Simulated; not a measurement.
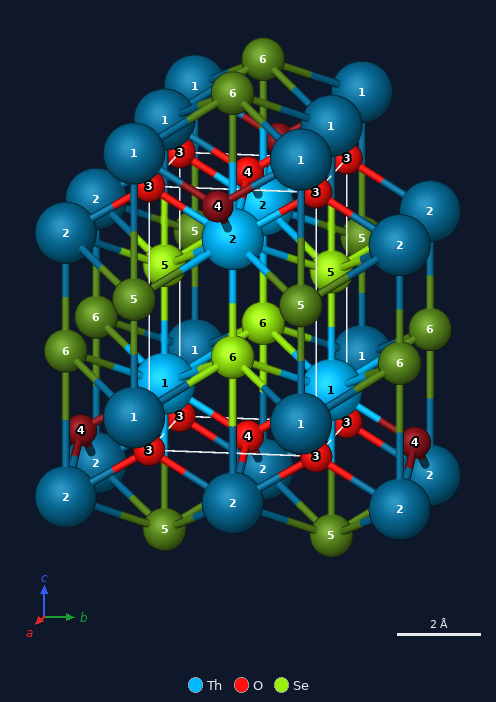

Figure 1. The structure as given in the input (ball-and-stick view of the cell of the calculation, seen slightly off an axis; neighbours outside the cell are drawn fainter; atoms are numbered from 1 in the order of the input).

## Single-point calculation of ThSeO

The run: single-point calculation of ThSeO (P4/nmm, 6 atoms in the cell). Method and program: DFT PBEsol, scalar-relativistic, plane waves, PAW, no spin polarisation.

The structure was built on a prototype by a generator; it need not be a known phase. Figures and captions count atoms from 1; the log counts them from 0 in places.

The program's output
```
Engine: dft, aarch64-unknown-linux-gnu
Pseudopotentials: kind: paw
Pseudopotential: Th, paw, valence charge 12, recommended cutoff 420 eV (normal), Th.paw
Pseudopotential: O, paw, valence charge 6, recommended cutoff 420 eV (normal), O.paw
Pseudopotential: Se, paw, valence charge 16, recommended cutoff 420 eV (normal), Se.paw
Functional definition: PBEsol
  exchange = pbesol_x
  correlation = pbesol_c
Crystal: 6 atoms, lattice volume = 111.630 Å³
Basis set: ecut = 420 eV, 2165 PW (Γ), exchange–correlation on 60×60×90 points (8 copies of the dense FFT grid, shifted against one another)
Bands: 41, of which v1, the nominal top of the filled ones, is band 34 counted from 1 (33 counted from 0)
Symmetry: 16 space group operations
Space group: P4/nmm (ITA 129), of the structure as read, at distance tolerance 4.8e-5 Å
k-points: 84 of 600
Non-local potential: Th, projectors of the file, l = 0: 3, l = 1: 2, l = 2: 2, l = 3: 3
Non-local potential: O, projectors of the file, l = 0: 2, l = 1: 2, l = 2: 1
Non-local potential: Se, projectors of the file, l = 0: 2, l = 1: 2, l = 2: 3, l = 3: 1
PAW form: soft (Blöchl's): semilocal exchange-correlation on the pseudo side does not see the compensation charge
PAW frozen core: Th, regenerated for the run's functional, and the local potential with it (the file was generated under x = pbe(κ = 0.804, μ = 0.2195149727645171), c = pbe(β = 0.06672455060314922))
PAW frozen core: O, regenerated for the run's functional, and the local potential with it (the file was generated under x = pbe(κ = 0.804, μ = 0.2195149727645171), c = pbe(β = 0.06672455060314922))
PAW frozen core: Se, regenerated for the run's functional, and the local potential with it (the file was generated under x = pbe(κ = 0.804, μ = 0.2195149727645171), c = pbe(β = 0.06672455060314922))
PAW one-centre angular grid: Th, 590 points (default); XC on 64 Gauss nodes
PAW one-centre angular grid: O, 110 points (default); XC on 64 Gauss nodes
PAW one-centre angular grid: Se, 590 points (default); XC on 64 Gauss nodes
Initial density: superposition of atomic densities (neutral atoms: chi_scale 0, normalization atom), corrected by the library's trained network
Initial wavefunctions: pseudopotential atomic-orbital guess
Functional: x = pbesol(κ = 0.804, μ = 0.12345679012345678), c = pbesol(β = 0.046)
SCF iter   1: F=—  HF=-38094.904427 eV  |F-HF|=—  |Δ(HF+E_count)|=         —  Δρ=1.19e-2  dr2=1.30e-1  ethr=1.77e-3  ⟨swp⟩=5.4  Hψ=13455  notcnv=0
preconditioner: auto → Resta (q_TF=auto, 2.512 Å⁻¹)  ε∞=4.9  [insulator: Δε(μ)=0.702 eV  Ē_g=11.782 eV  σ=0.050 eV  W_gap=1.00  n_scr=36 (ndim 8)  ℏωp=23.3 eV  f_vac=0.000  D(μ)=0.00/eV (n_scr^D=0)  ε∞_Penn≈4.9]
SCF iter   2: F=—  HF=-38094.884396 eV  |F-HF|=—  |Δ(HF+E_count)|=   2.00e-2  Δρ=4.54e-3  dr2=1.41e-2  ethr=1.91e-4  ⟨swp⟩=2.9  Hψ=6628  notcnv=0  defer=139
SCF iter   3: F=—  HF=-38094.883241 eV  |F-HF|=—  |Δ(HF+E_count)|=   1.15e-3  Δρ=2.05e-3  dr2=2.23e-3  ethr=2.08e-5  ⟨swp⟩=2.0  Hψ=5225  notcnv=0  defer=139
SCF iter   4: F=—  HF=-38094.884243 eV  |F-HF|=—  |Δ(HF+E_count)|=   1.00e-3  Δρ=2.76e-4  dr2=7.32e-5  ethr=3.28e-6  ⟨swp⟩=2.4  Hψ=5060  notcnv=0  defer=139
SCF iter   5: F=—  HF=-38094.884202 eV  |F-HF|=—  |Δ(HF+E_count)|=   4.09e-5  Δρ=7.35e-5  dr2=6.35e-6  ethr=1.08e-7  ⟨swp⟩=2.0  Hψ=6249  notcnv=0  defer=153
SCF iter   6: F=—  HF=-38094.884203 eV  |F-HF|=—  |Δ(HF+E_count)|=   5.33e-7  Δρ=1.97e-5  dr2=3.89e-7  ethr=9.34e-9  ⟨swp⟩=2.0  Hψ=6161  notcnv=0  defer=154
SCF iter   7: F=-38094.884203 eV  HF=-38094.884203 eV  |F-HF|=1.49e-8  |Δ(HF+E_count)|=   1.44e-7  Δρ=3.60e-6  dr2=1.58e-8  ethr=1.47e-10  ⟨swp⟩=15.5  Hψ=27162  notcnv=0
SCF 1 converged in 7 iterations: F = -38094.884203 eV  dr2 = 1.58e-8
  Residual-converged pass: ⟨swp⟩=1.0  Hψ=3784  notcnv=0  max |occ|·‖R‖ = 7.1e-9 eV (tolerance 1.0e-8 eV)  dr2=1.58e-8  dr2_onsite=2.45e-8  max |Δocc| = 1.3e-34
  greatest PAW one-centre occupation: 1.000 electrons in one spin orbital (limit 2), on the Se atom at site 5 (counted from 0), in its partial waves of l = 2
```

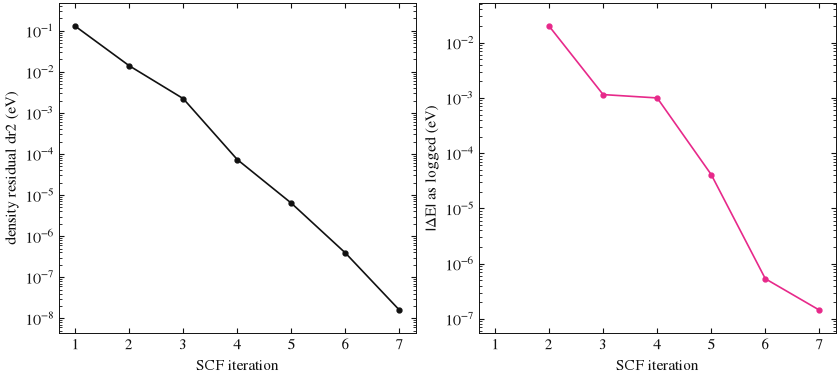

Figure 2. Convergence of the self-consistent field: density residual dr2 and size of the energy change against the SCF iteration. The residual falls at every step.

```
SCF converged after 7 iterations
Free energy (F): -38094.884203 eV
Harris-Foulkes:  -38094.884203 eV  (|F-HF|=1.49e-8)
Internal energy: -38094.884203 eV  (E = F + TS)
E sigma→0 (E₀):  -38094.884203 eV
Fermi energy:    14.051322 eV
--- Per-component energies (eV) ---
  E_band       = -563.982369
  E_kinetic    = 1047.393217
  E_local      = -5640.319994  (includes V_loc(G=0)·N_el)
  E_nonlocal   = -771.744515
  E_hartree    = 2637.982110
  E_xc         = -1130.919033
  E_vxc        = -747.230273  (∫ρ·V_xc dr)
  E_paw        = -27786.230563  (= ΣΔE_a)
  E_vpaw       = 271.955335  (= ΣTr[D̂ρ^β])
  E_aug_tail   = 0.003800  (compensation charges beyond the density's cutoff)
  E_ewald      = -6453.411359
  E_core_change = 2.362134  (= ΣΔE_core)
  E_smearing   = -0.000000  (= −TS)
  E_closure    = 0.000000  (closes the sum)
  Σ components = -38094.884203   (vs F -38094.884203, Δ=0.00e0)
--- Forces (eV/Å), atoms counted from 1 ---
  atom   1  Th     0.00000000     0.00000000    -0.17026826
  atom   2  Th     0.00000000     0.00000000     0.17026826
  atom   3  O      0.00000000     0.00000000     0.00000000
  atom   4  O      0.00000000     0.00000000    -0.00000000
  atom   5  Se     0.00000000     0.00000000     0.41110925
  atom   6  Se     0.00000000     0.00000000    -0.41110925
  max |Σ_I F_I| component: 5.55e-17 eV/Å
--- Stress (GPa, compression-positive) ---
       -3.667205       0.000000       0.000000
        0.000000      -3.667205       0.000000
        0.000000       0.000000       5.466834
  P = ⅓ Tr σ = -0.6225 GPa (-6.225 kbar)
--- Band table (eV; the first three rows and the last of 84) ---
  k-point 0: bands = ["-32.9349", "-32.9330", "-32.9302", "-32.9294", "-32.9215", "-32.9215", "-32.9212", "-32.9203", "-32.9203", "-32.9203", "-25.3627", "-25.2581", "-6.5239", "-4.8658", "-3.5910", "-3.5910", "-3.1009", "-3.0571", "-3.0571", "-2.1241", "1.5156", "1.8423", "8.3687", "8.4726", "8.6467", "8.6467", "9.6655", "9.6655", "10.6289", "11.3613", "11.3613", "13.3427", "13.6761", "13.6761", "14.4242", "15.7490", "15.8862", "16.3650", "16.4306", "16.4306", "16.4901"]
  k-point 1: bands = ["-32.9349", "-32.9330", "-32.9302", "-32.9294", "-32.9215", "-32.9215", "-32.9212", "-32.9203", "-32.9203", "-32.9203", "-25.3620", "-25.2588", "-6.5192", "-4.8658", "-3.5862", "-3.5862", "-3.2181", "-3.0627", "-3.0627", "-1.9750", "1.4665", "1.8973", "8.1907", "8.4661", "8.6687", "8.6687", "9.5981", "9.5981", "10.7636", "11.4831", "11.4831", "13.0010", "13.5763", "13.5763", "14.5281", "15.7489", "15.8041", "16.2902", "16.4056", "16.4056", "16.4478"]
  k-point 2: bands = ["-32.9349", "-32.9330", "-32.9302", "-32.9294", "-32.9215", "-32.9215", "-32.9212", "-32.9203", "-32.9203", "-32.9203", "-25.3607", "-25.2602", "-6.5096", "-4.8658", "-3.5762", "-3.5762", "-3.3953", "-3.0743", "-3.0743", "-1.7300", "1.3771", "1.9978", "7.8644", "8.4534", "8.7207", "8.7207", "9.4654", "9.4654", "11.1082", "11.7551", "11.7551", "12.3137", "13.3334", "13.3334", "14.8077", "15.5663", "15.7486", "16.2562", "16.3971", "16.4313", "16.4313"]
  k-point 83: bands = ["-32.9342", "-32.9342", "-32.9296", "-32.9296", "-32.9217", "-32.9217", "-32.9207", "-32.9207", "-32.9202", "-32.9202", "-25.2703", "-25.2703", "-6.8144", "-6.8144", "-3.5629", "-3.5629", "-3.4715", "-3.4715", "-1.0646", "-1.0646", "1.7878", "1.7878", "7.8441", "7.8441", "9.6174", "9.6174", "9.6659", "9.6659", "10.1358", "10.1358", "12.0556", "12.0556", "12.6387", "12.6387", "16.1229", "16.1229", "16.2676", "16.2676", "16.4168", "16.4168", "16.7503"]
```

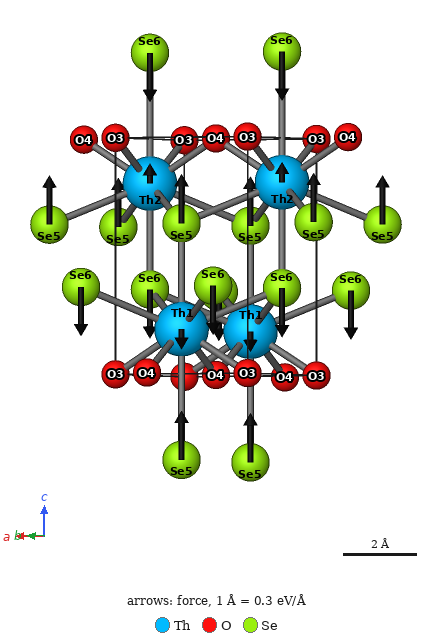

Figure 3. Forces on the atoms as black arrows (ball-and-stick view of the cell of the calculation, seen at an oblique angle; bonded neighbours outside the cell are drawn too; atoms are numbered from 1 in the order of the input). The largest act on Se5, Se6 (0.41 eV/Å); Th1, Th2 (0.17 eV/Å). The geometry is not a stationary point of this energy.

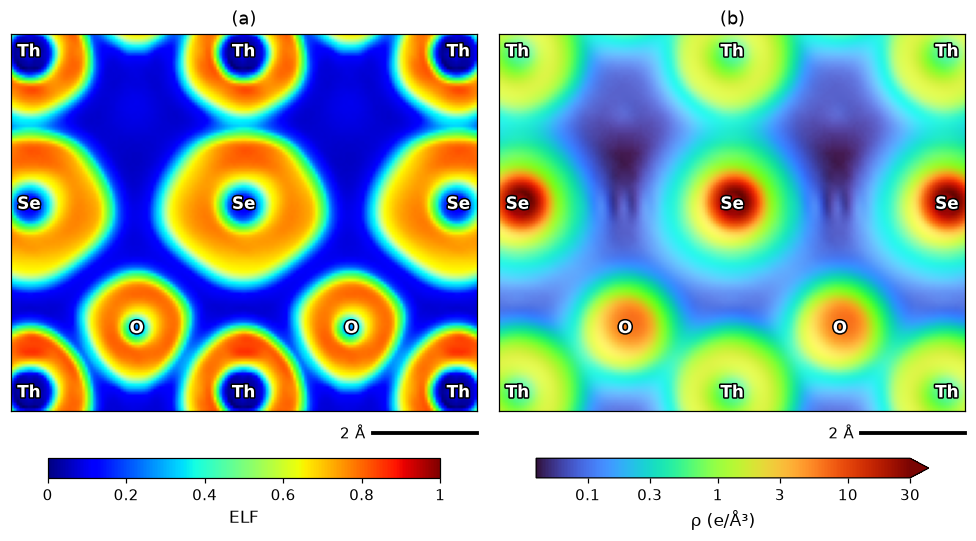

Figure 4. (a) electron localisation function; (b) valence electron density on the (100) plane of the conventional cell. The plane passes through Th, O and Se nuclei. Th–O (2.40 Å): the density is about 0.55 e/Å³ at the midpoint, with its minimum of 0.49 e/Å³ about 1.3 Å from Th; the ELF is about 0.30 at the midpoint. Th–Se (2.93 Å): the density is about 0.34 e/Å³ at the midpoint; the ELF peaks at about 0.85 in the valence shell of Se, 1.0 Å from its nucleus, and drops to about 0.30 between the two atoms. Away from the nuclei the density in this plane falls to 0.04 e/Å³ at its lowest. The strong features right at Th lie inside the PAW spheres (semicore, d or f shells) and say nothing about bonding. Core electrons are frozen (PAW), so the fields are smoothed inside the atomic spheres.

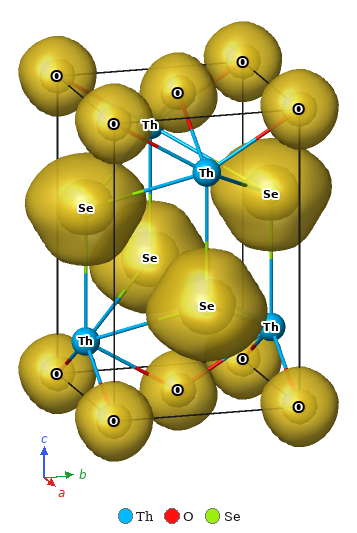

Figure 5. Isosurface of the electron localisation function at 0.7 (yellow), seen slightly off an axis. Core shells and regions of very low density are left out. Sticks mark near contacts. The outline is the cell set on symmetry axes. Values along the shortest contacts: Th–O (2.40 Å): the ELF is about 0.30 at the midpoint. Th–Se (2.93 Å): the ELF peaks at about 0.85 in the valence shell of Se, 1.0 Å from its nucleus, and drops to about 0.30 between the two atoms.

This output came from the following input.

The input
```yaml
crystal:
  lattice:
    - [4.1270890163, 0.0, 0.0]
    - [0.0, 4.1270890163, 0.0]
    - [0.0, 0.0, 6.5538173579]
  atoms:
    - { symbol: Th, position: [0.5, 0.0, 0.1882538166] }
    - { symbol: Th, position: [0.0, 0.5, 0.8117461834] }
    - { symbol: O, position: [0.0, 0.0, 0.0] }
    - { symbol: O, position: [0.5, 0.5, 0.0] }
    - { symbol: Se, position: [0.5, 0.0, 0.6357581257] }
    - { symbol: Se, position: [0.0, 0.5, 0.3642418743] }
basis:
  ecutwfc: 420
kpoints:
  mp_grid: { grid: [10, 10, 6] }
hamiltonian:
  xc: pbesol
scf:
  occupations: { method: gaussian, width: 0.05 }
output:
  forces: true
  stress: true
  eigenvalues: true
  write_density: true
  write_potential: true
  elf: true
  volumetric_format: npy
```

Command:
```bash
dft run input.yaml --threads 4 --pin off --max-ram 10240MiB --backend cpu --events-out ev --progress --plain --runs-dir out
```

Summary

```tsv
quantity	value
outcome	converged
space group (tolerance 0.01 Å)	P4/nmm (129)
electrons treated	68
free energy	−38094.8842 eV
Fermi energy	14.051 eV
gap on the k-point mesh	0.75 eV
pressure	−0.62 GPa
largest force (length of the vector)	0.411 eV/Å
hardware	4 threads of Arm Neoverse V1, 24 GiB of memory available, shared host
wall time	11 s (CPU time 37 s)
peak memory	0.65 GiB
```

Remarks

Spin–orbit coupling is left out, which matters for Th.
